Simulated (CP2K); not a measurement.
**CH2BN (SMILES BC#N), step by step**

Wanted: a structure relaxation (GFN1-xTB), then molecular dynamics (GFN1-xTB) of CH2BN. 

The calculation is run with CP2K 2026.2.

4 further runs of the same task are left out: 4 set aside as unsound or not needed.

## Step 1: The system as given

The species is CH2BN (5 atoms), meant as a singlet with charge 0. As SMILES, `BC#N`. The shape is that of a PBE0-D4/def2-TZVP optimisation. The run starts from this shape.

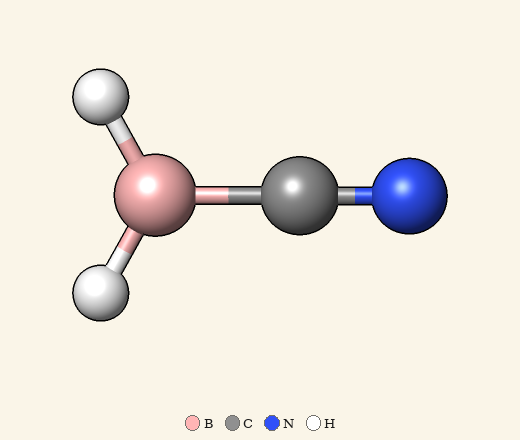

The structure, seen from a chosen angle (boron pink, carbon grey, nitrogen blue, hydrogen white).

## Step 2: A geometry optimisation at GFN1-xTB (run 1)

run.inp reads:

```
&global
 project run
 run_type GEO_OPT
 print_level LOW
&end global
&motion
 &geo_opt
  optimizer BFGS
  max_iter 100
  max_force 4.5E-04
  rms_force 3.0E-04
 &end geo_opt
 &print
  &trajectory
   &each
    geo_opt 1
   &end each
  &end trajectory
  &forces ON
   &each
    geo_opt 1
   &end each
  &end forces
  &restart OFF
  &end restart
  &restart_history OFF
  &end restart_history
 &end print
&end motion
&force_eval
 method QUICKSTEP
 &dft
  &qs
   method XTB
   eps_default 1.0E-10
   &xtb
    gfn_type 1
    check_atomic_charges F
   &end xtb
  &end qs
  &poisson
   periodic NONE
   poisson_solver ANALYTIC
  &end poisson
  &scf
   scf_guess ATOMIC
   eps_scf 1.0E-07
   max_scf 150
   added_mos 8
   &diagonalization
    algorithm STANDARD
   &end diagonalization
   &mixing
    method DIRECT_P_MIXING
    alpha 0.4
   &end mixing
  &end scf
  &print
   &moments
    periodic F
    reference COM
    max_moment 1
   &end moments
   &mulliken OFF
   &end mulliken
   &hirshfeld OFF
   &end hirshfeld
  &end print
 &end dft
 &subsys
  &cell
   abc 9.5 11.1 10.5
   periodic NONE
  &end cell
  &coord
   SCALED T
   B    0.47470526   0.54000901   0.47960000
   C    0.53490526   0.43748649   0.55889524
   N    0.58056842   0.35974775   0.61903810
   H    0.41943158   0.51713514   0.38096190
   H    0.48452632   0.64025225   0.51838095
  &end coord
 &end subsys
&end force_eval
```

The run is started by

```console
$ OMP_NUM_THREADS=1 cp2k.psmp -i run.inp > run.out 2>&1
```

The log of the run:

```text
CP2K| version string:                                       CP2K version 2026.2
[...]
 GLOBAL| Method name                                                        CP2K
[...]
 GLOBAL| Run type                                                        GEO_OPT
[...]
                             - Atoms:                                          5
[...]
                             - Spherical basis functions:                     16
[...]
 Number of electrons:                                                         14
[...]
     1 P_Mix/Diag. 0.40E+00    0.0     0.95100362        -7.5727902481 -7.57E+00
[...]
  *** SCF run converged in    12 steps ***
[...]
 ENERGY| Total FORCE_EVAL ( QS ) energy [hartree]             -7.699890384359111
[...]
 OPT| Step number                                                              0
[...]
 OPT| Total energy [hartree]                                       -7.6998903844
[...]
 OPT| Step number                                                              2
[...]
 OPT| Total energy [hartree]                                       -7.7001225194
[...]
 OPT| Step number                                                              3
[...]
 OPT| Total energy [hartree]                                       -7.7001226173
[...]
 ***                    GEOMETRY OPTIMIZATION COMPLETED                      ***
[...]
     7 DIIS/Diag.  0.13E-08    0.0     5.6668E-10        -7.7001226173 -2.69E-13
  *** SCF run converged in     7 steps ***
[...]
 TB_DIPOLE| Moment [Debye]         -0.70697676       1.40651583      -1.02919649
 TB_DIPOLE| Derivative [a.u.]       0.00000000       0.00000000       0.00000000
 ENERGY| Total FORCE_EVAL ( QS ) energy [hartree]             -7.700122617331751
[...]
```

Wall time 0.58 s (1 thread of Arm Neoverse N1, shared host); peak memory 0.15 GiB.

The path in brief:

| step | energy from the first frame kept (eV) | largest force (eV/Å) |
| --- | --- | --- |
| 1 | 0.0000 | 0.2090 |
| 2 | -0.0007 | 0.0053 |
| 3 | -0.0007 | 0.0031 |
| 4 | -0.0007 | 0.0031 |

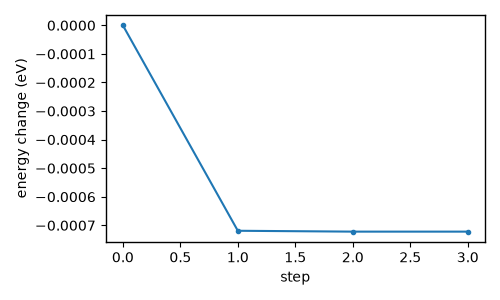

Energy along the run.

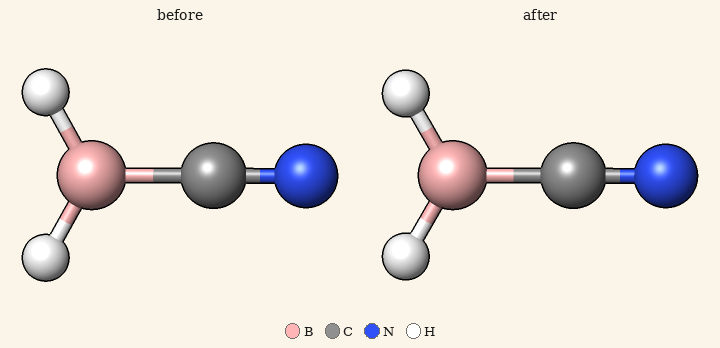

Before and after, at one scale.

After the run. Bond lengths: B1–C2 1.506 Å, C2–N3 1.156 Å, B1–H4 1.180 Å, B1–H5 1.180 Å. Angles: B1–C2–N3 180.0°, C2–B1–H4 119.8°, C2–B1–H5 119.8°, H4–B1–H5 120.5°.

## Step 3: A short trajectory at GFN1-xTB (NVT dynamics, thermostat NOSE) (run 2)

molecule.inp reads:

```
&FORCE_EVAL
  METHOD QUICKSTEP
  &DFT
    CHARGE 0
    MULTIPLICITY 1
    &QS
      METHOD XTB
      EPS_DEFAULT 1.0E-10
      &XTB
        GFN_TYPE 1
        CHECK_ATOMIC_CHARGES F
      &END XTB
    &END QS
    &POISSON
      PERIODIC NONE
      POISSON_SOLVER ANALYTIC
    &END POISSON
    &SCF
      SCF_GUESS ATOMIC
      EPS_SCF 1.0E-07
      MAX_SCF 150
      ADDED_MOS 8
      &DIAGONALIZATION
        ALGORITHM STANDARD
      &END DIAGONALIZATION
      &MIXING
        METHOD DIRECT_P_MIXING
        ALPHA 0.4
      &END MIXING
    &END SCF
    &PRINT
      &MOMENTS
        PERIODIC F
        REFERENCE COM
        MAX_MOMENT 1
      &END MOMENTS
      &MULLIKEN OFF
      &END MULLIKEN
      &HIRSHFELD OFF
      &END HIRSHFELD
    &END PRINT
  &END DFT
  &SUBSYS
    &CELL
      ABC [angstrom] 9.5 11.1 10.5
      PERIODIC NONE
    &END CELL
    &COORD
      SCALED T
      B    0.47496947   0.53959640   0.47975419
      C    0.53454221   0.43816099   0.55821810
      N    0.58026758   0.36030351   0.61844457
      H    0.41973242   0.51846586   0.38155543
      H    0.48382937   0.63969649   0.51686819
    &END COORD
  &END SUBSYS
&END FORCE_EVAL
&MOTION
  &MD
    ENSEMBLE NVT
    STEPS 80
    TIMESTEP 0.5
    TEMPERATURE 500
    &THERMOSTAT
      TYPE NOSE
      REGION GLOBAL
      &NOSE
        LENGTH 3
        TIMECON [fs] 50
      &END NOSE
    &END THERMOSTAT
  &END MD
  &PRINT
    &TRAJECTORY
      &EACH
        MD 1
      &END EACH
    &END TRAJECTORY
    &FORCES ON
      &EACH
        MD 1
      &END EACH
    &END FORCES
    &RESTART OFF
    &END RESTART
    &RESTART_HISTORY OFF
    &END RESTART_HISTORY
  &END PRINT
&END MOTION
&GLOBAL
  PROJECT_NAME molecule
  RUN_TYPE MD
  PRINT_LEVEL LOW
  SEED 3177
&END GLOBAL
```

The run is started by

```console
$ OMP_NUM_THREADS=1 cp2k.psmp -i molecule.inp -o molecule.out
```

The log of the run:

```text
CP2K| version string:                                       CP2K version 2026.2
[...]
 GLOBAL| Method name                                                        CP2K
[...]
 GLOBAL| Run type                                                             MD
[...]
                             - Atoms:                                          5
[...]
                             - Spherical basis functions:                     16
[...]
 Number of electrons:                                                         14
[...]
     1 P_Mix/Diag. 0.40E+00    0.0     0.95346161        -7.5718957575 -7.57E+00
[...]
  *** SCF run converged in    12 steps ***
[...]
 ENERGY| Total FORCE_EVAL ( QS ) energy [hartree]             -7.700122617333268
[...]
 MD| Step number                                                               1
[...]
     7 DIIS/Diag.  0.10E-06    0.0     0.00000004        -7.6983138118 -4.37E-11
  *** SCF run converged in     7 steps ***
[...]
 TB_DIPOLE| Moment [Debye]         -0.74923487       1.24061384      -1.15315915
 TB_DIPOLE| Derivative [a.u.]       0.00007319      -0.00002871      -0.00018050
 ENERGY| Total FORCE_EVAL ( QS ) energy [hartree]             -7.698313811837787
[...]
 MD| Temperature [K]                             292.456950           271.344788
[...]
```

It took 2.2 s on 1 thread of Arm Neoverse N1, shared host; peak memory 0.15 GiB.

Step by step:

| step | potential energy change (eV) | largest force (eV/Å) | temperature (K) |
| --- | --- | --- | --- |
| 0 | 0.0000 | 0.0031 | 500 |
| 4 | 0.0184 | 1.1066 | 443 |
| 8 | 0.0363 | 1.4732 | 389 |
| 12 | 0.0386 | 0.8879 | 374 |
| 16 | 0.0575 | 1.3463 | 319 |
| 20 | 0.0731 | 1.5886 | 273 |
| 24 | 0.0628 | 1.4047 | 294 |
| 28 | 0.0559 | 0.7696 | 306 |
| 32 | 0.0640 | 1.1199 | 280 |
| 36 | 0.0622 | 1.5114 | 280 |
| 40 | 0.0645 | 1.1010 | 270 |
| 44 | 0.0808 | 0.6772 | 224 |
| 48 | 0.0895 | 1.2802 | 199 |
| 52 | 0.0899 | 1.3379 | 195 |
| 56 | 0.0981 | 0.9503 | 172 |
| 60 | 0.0994 | 0.9004 | 167 |
| 64 | 0.0914 | 1.2091 | 186 |
| 68 | 0.0883 | 1.1506 | 194 |
| 72 | 0.0770 | 1.1761 | 222 |
| 76 | 0.0574 | 1.1467 | 272 |
| 80 | 0.0492 | 1.4536 | 292 |

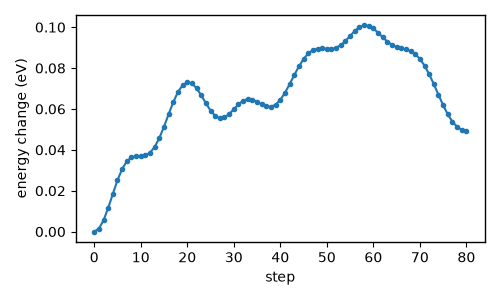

Energy along the run.

## Step 4: Summary of results

| quantity | value |
| --- | --- |
| run 1, GFN1-xTB: total energy at the end | -7.70012 Eh |
| run 1, GFN1-xTB: dipole moment (from atomic charges alone) | 1.88 D |
| run 1, GFN1-xTB: dispersion energy | -2.36 kJ/mol |
| run 2, GFN1-xTB: potential energy of the last frame | -7.69831 Eh |

In words: The dipole (run 1, GFN1-xTB) comes from point charges on the atoms alone, without atomic dipoles, so it is partial. The optimisation (run 1, GFN1-xTB) took 3 steps and changed the energy by -0.006 eV. The run spans only 40 fs, so it is not equilibrated: the temperature averages 213 K over its second half, against 500 K at the start, as kinetic energy flows into the vibrations of a start near a minimum.
